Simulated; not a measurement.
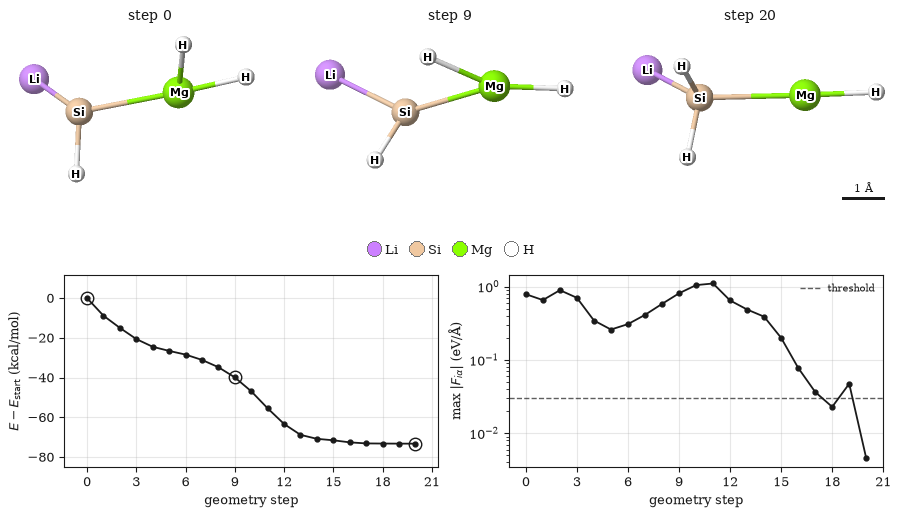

Frames of a relaxation of LiMgSiH$_{3}$, marked on the history of the run. Style: ball-and-stick. Shown at a tilt.

Level of theory: RKS PBE-D4/def2-SVP. (force threshold 0.03 eV/Å; at most 250 steps)

Question: What happens along the run?

Answer: The atom that moves furthest after the best rigid fit is an H atom (2.56 Å). Largest moves by element: H 2.56 Å, Mg 0.68 Å, Si 0.66 Å, Li 0.51 Å. Among the contacts that change: H–Si 3.590 → 1.531 Å, H–Mg 1.720 → 3.241 Å, H–Si 1.513 → 1.531 Å, Mg–Si 2.551 → 2.567 Å. New bonds form: H–Si (3.59 → 1.53 Å). Bonds break: H–Mg (1.72 → 3.24 Å). Over 20 geometry steps the energy falls by 73.3 kcal/mol. The largest force component goes from 0.79 to 0.0046 eV/Å. The forces were under the threshold at step 18 (counted from 0), but the run went on from there. The run took 26 s on 2 threads of Arm Neoverse V2, on a shared host. From step 0 to 9: an H atom moves most (1.42 Å), energy −39.9 kcal/mol. From step 9 to 20: an H atom moves most (1.16 Å), energy −33.4 kcal/mol.

```tsv
step	E − E(0), kcal/mol	largest force component, eV/Å
0	0.00	0.7865
1	-8.86	0.6547
2	-15.00	0.8933
3	-20.63	0.7029
4	-24.52	0.3446
5	-26.60	0.2596
6	-28.45	0.3077
7	-31.13	0.4112
8	-34.80	0.5804
9	-39.93	0.8095
10	-46.91	1.0473
11	-55.49	1.1020
12	-63.38	0.6465
13	-68.85	0.4868
14	-70.86	0.3885
15	-71.59	0.1998
16	-72.63	0.0779
17	-73.16	0.0365
18	-73.23	0.0229
19	-73.27	0.0473
20	-73.29	0.0046
```
